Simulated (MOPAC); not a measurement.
# PM6-D3H4 run of CH4MgOS (SMILES C[O][Mg][SH])

What is the vertical ionisation energy of CH4MgOS at PM6-D3H4? 

The results are computed with MOPAC 23.2.5.

8 further runs of the same task are left out: 1 that didn't finish, 7 set aside as unsound or not needed.

## 1. The molecule

CH4MgOS has 8 atoms, charge 0, and is taken as a singlet. As SMILES, `C[O][Mg][SH]`. Geometry: optimised at PM6-D3H4.

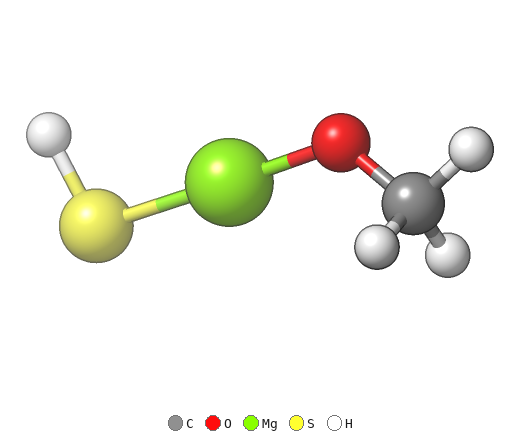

The structure, seen from a chosen angle (carbon grey, oxygen red, magnesium green, sulfur yellow, hydrogen white).

## 2. The harmonic vibrations at PM6-D3H4

mol.mop reads:

```
FORCE THERMO PM6-D3H4 AUX(PRECISION=6) T=10M THREADS=1
CH4MgOS
C[O][Mg][SH]
C 0.958664 1 1.220214 1 0.058935 1
O -0.256919 1 0.579642 1 -0.126823 1
Mg -0.557010 1 -1.158239 1 -0.178046 1
S -0.958699 1 -3.207635 1 -0.250231 1
H 0.717824 1 2.311200 1 0.030374 1
H 1.378157 1 0.934248 1 1.051100 1
H 1.649715 1 0.946698 1 -0.771590 1
H -2.306750 1 -3.186517 1 -0.131357 1
```

Run with:

```bash
$ mopac mol.mop
```

mol.out:

```text
MOPAC v23.2.5
PM6-D3H4 CALCULATION RESULTS
[...]
           Empirical Formula: C H4 O Mg S  =     8 atoms
      MOLECULAR POINT GROUP   :   C1
[...]
 DIPOLE           X         Y         Z       TOTAL
 POINT-CHG.    -0.348     0.221     0.314     0.518
 HYBRID        -0.062     0.096    -0.084     0.142
 SUM           -0.410     0.317     0.229     0.567
          GRADIENT NORM =   0.05764
[...]
          ZERO POINT ENERGY      29.534 KCAL/MOL
[...]
 FREQUENCY            70.58         C 1 -- O 2         +24.0% (296.2%)      0.0%
[...]
 FREQUENCY            77.28         C 1 -- H 7         +20.1% (571.2%)     92.2%
[...]
 FREQUENCY          2639.92         C 1 -- H 7         +48.8% ( 72.7%)     98.5%
[...]
 FREQUENCY          2645.18         C 1 -- H 5         +61.2% ( 81.4%)     99.7%
[...]
 FREQUENCY          2688.42         S 4 -- H 8         +99.9% (100.0%)    100.0%
[...]
 FREQUENCY          2809.46         C 1 -- H 5         +37.7% ( 57.7%)     98.4%
[...]
   TEMP. (K)   PARTITION FUNCTION   H.O.F.    ENTHALPY  HEAT CAPACITY ENTROPY
                                   KCAL/MOL   CAL/MOLE    CAL/K/MOL  CAL/K/MOL
 298.00  VIB.     0.1501D+03                  2651.6417    13.9352    18.8564
         ROT.     0.8733D+05                   888.2803     2.9808    25.5901
         INT.     0.1311D+08                  3539.9220    16.9160    44.4465
         TRA.     0.8036D+27                  1480.4672     4.9680    39.3485
         TOT.                      -68.991    5020.3892    21.8840    83.7949
 200.00  VIB.     0.3035D+02                  1417.2612    11.2808    13.8685
         ROT.     0.4802D+05                   596.1613     2.9808    24.4014
[...]
           FORCE CONSTANT IN CARTESIAN COORDINATES (Millidynes/A)
    ATOM   CHEMICAL       X               Y               Z
   NUMBER   SYMBOL  FORCE CONSTANT  FORCE CONSTANT  FORCE CONSTANT
      1       C        7.260740        6.029821        5.991874
      2       O        7.848164        2.159708        0.566415
      3      Mg        2.369311        2.998530        0.164544
      4       S        3.665674        2.265922        0.267901
      5       H        1.061165        3.837616        0.623109
      6       H        1.197777        1.349432        2.950678
      7       H        1.197953        1.327804        2.971953
      8       H        3.162741        1.039011        0.233099
[...]
 * JOB ENDED NORMALLY *
[...]
```

It took 0.22 s on 1 thread of Intel Xeon Platinum 8259CL at 2.50GHz (Skylake/Cascade Lake), shared host.

## 3. The doublet cation: a single-point energy at PM6-D3H4

run.mop reads:

```
PM6-D3H4 CHARGE=1 UHF 1SCF DISP AUX(PRECISION=6) T=10M THREADS=1
job CH4MgOS

C      0.958664 +1     1.220214 +1     0.058935 +1
O     -0.256919 +1     0.579642 +1    -0.126823 +1
Mg    -0.557010 +1    -1.158239 +1    -0.178046 +1
S     -0.958699 +1    -3.207635 +1    -0.250231 +1
H      0.717824 +1     2.311200 +1     0.030374 +1
H      1.378157 +1     0.934248 +1     1.051100 +1
H      1.649715 +1     0.946698 +1    -0.771590 +1
H     -2.306750 +1    -3.186517 +1    -0.131357 +1
```

Run with:

```bash
$ mopac run.mop
```

run.out:

```text
MOPAC v23.2.5
PM6-D3H4 CALCULATION RESULTS
[...]
           Empirical Formula: C H4 O Mg S  =     8 atoms
      MOLECULAR POINT GROUP   :   C1
[...]
     SCF FIELD WAS ACHIEVED
[...]
                              SUM =        141.64022 KCAL/MOL = FINAL HEAT OF FORMATION
          TOTAL ENERGY            =       -658.54394 EV
          ELECTRONIC ENERGY       =      -1656.92444 EV
          CORE-CORE REPULSION     =        998.38049 EV
          COSMO AREA              =        122.23 SQUARE ANGSTROMS
          COSMO VOLUME            =        103.40 CUBIC ANGSTROMS
          IONIZATION POTENTIAL    =         13.641616 EV
          ALPHA SOMO LUMO (EV)    =        -13.653 -6.542
          BETA  SOMO LUMO (EV)    =        -13.642 -8.748
          NO. OF ALPHA ELECTRONS  =         11
          NO. OF BETA  ELECTRONS  =         10
          MOLECULAR WEIGHT        =         88.4070         POINT GROUP:  C1
[...]
                             CARTESIAN COORDINATES
   1    C        0.958664000     1.220214000     0.058935000
   2    O       -0.256919000     0.579642000    -0.126823000
   3   Mg       -0.557010000    -1.158239000    -0.178046000
   4    S       -0.958699000    -3.207635000    -0.250231000
   5    H        0.717824000     2.311200000     0.030374000
   6    H        1.378157000     0.934248000     1.051100000
   7    H        1.649715000     0.946698000    -0.771590000
   8    H       -2.306750000    -3.186517000    -0.131357000
           Empirical Formula: C H4 O Mg S  =     8 atoms
      MOLECULAR POINT GROUP   :   C1
[...]
              NET ATOMIC CHARGES AND DIPOLE CONTRIBUTIONS
  ATOM NO.   TYPE          CHARGE      No. of ELECS.   s-Pop       p-Pop       d-Pop
    1          C          -0.104799        4.1048     1.09147     3.01333
    2          O          -0.723499        6.7235     1.73792     4.98558
    3         Mg           0.913794        1.0862     0.70043     0.38577
    4          S           0.322844        5.6772     1.88719     3.61798     0.17199
    5          H           0.165696        0.8343     0.83430
    6          H           0.112503        0.8875     0.88750
    7          H           0.112869        0.8871     0.88713
    8          H           0.200594        0.7994     0.79941
 DIPOLE           X         Y         Z       TOTAL
 POINT-CHG.    -1.609    -7.137     0.022     7.317
 HYBRID         0.002    -0.553    -0.107     0.563
 SUM           -1.607    -7.691    -0.085     7.857
[...]
                    (S**2)  =    0.769256
[...]
 * JOB ENDED NORMALLY *
[...]
```

Wall time 0.06 s (1 thread of Intel Xeon Platinum 8259CL at 2.50GHz (Skylake/Cascade Lake), shared host).

## 4. Results

At PM6-D3H4:

```
                                          quantity           value
                run 2, PM6-D3H4: heat of formation  -69.0 kcal/mol
       run 2, PM6-D3H4: lowest harmonic wavenumber         71 cm⁻¹
      run 2, PM6-D3H4: highest harmonic wavenumber       2809 cm⁻¹
                run 2, PM6-D3H4: zero-point energy    123.6 kJ/mol
                      doublet cation: total energy    -24.20104 Eh
        doublet cation: HOMO energy (over α and β)       -13.64 eV
        doublet cation: LUMO energy (over α and β)        -8.75 eV
                 doublet cation: dispersion energy    -2.08 kJ/mol
                 doublet cation: heat of formation  141.6 kcal/mol
                              doublet cation: ⟨S²⟩           0.769
vertical ionisation energy (to the doublet cation)        9.134 eV
```

Removing an electron at fixed nuclei costs 9.13 eV (211 kcal/mol). All 18 modes (run 2, PM6-D3H4) are real, so the shape is a minimum at this level.
